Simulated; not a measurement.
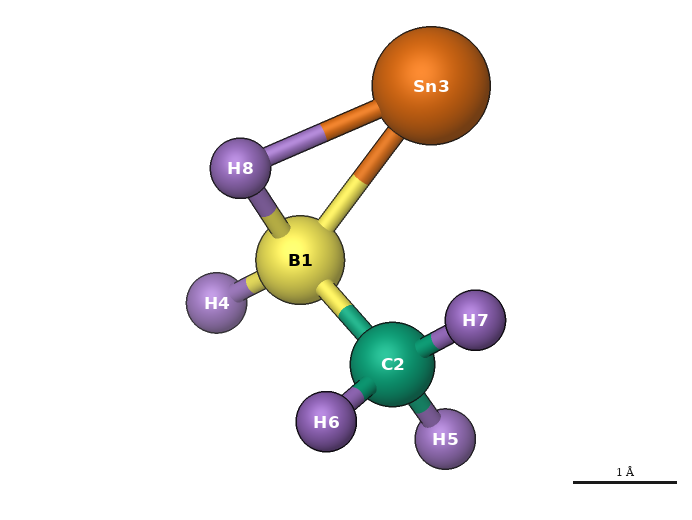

Numbered structure. The geometry was computed by an optimisation with PBE-D4/def2-SVP. No frequency run is at hand to confirm it as a minimum.

Estimate the angles C2–B1–Sn3, C2–B1–H4, C2–B1–H8, Sn3–B1–H4, Sn3–B1–H8, H4–B1–H8, B1–C2–H5, B1–C2–H6, B1–C2–H7, H5–C2–H6, H5–C2–H7, H6–C2–H7, B1–Sn3–H8, B1–H8–Sn3.

| angle | degrees |
| --- | --- |
| C2–B1–Sn3 | 92.1 |
| C2–B1–H4 | 121.4 |
| C2–B1–H8 | 108.5 |
| Sn3–B1–H4 | 144.0 |
| Sn3–B1–H8 | 66.3 |
| H4–B1–H8 | 109.6 |
| B1–C2–H5 | 109.3 |
| B1–C2–H6 | 110.5 |
| B1–C2–H7 | 118.8 |
| H5–C2–H6 | 109.0 |
| H5–C2–H7 | 105.6 |
| H6–C2–H7 | 103.1 |
| B1–Sn3–H8 | 36.8 |
| B1–H8–Sn3 | 77.0 |

Cost: the calculation behind this (8 atoms in its input) needed 14 s (wall time) on 2 threads of Arm Neoverse V1. The host was shared, so the time is rough. The program was a development build.
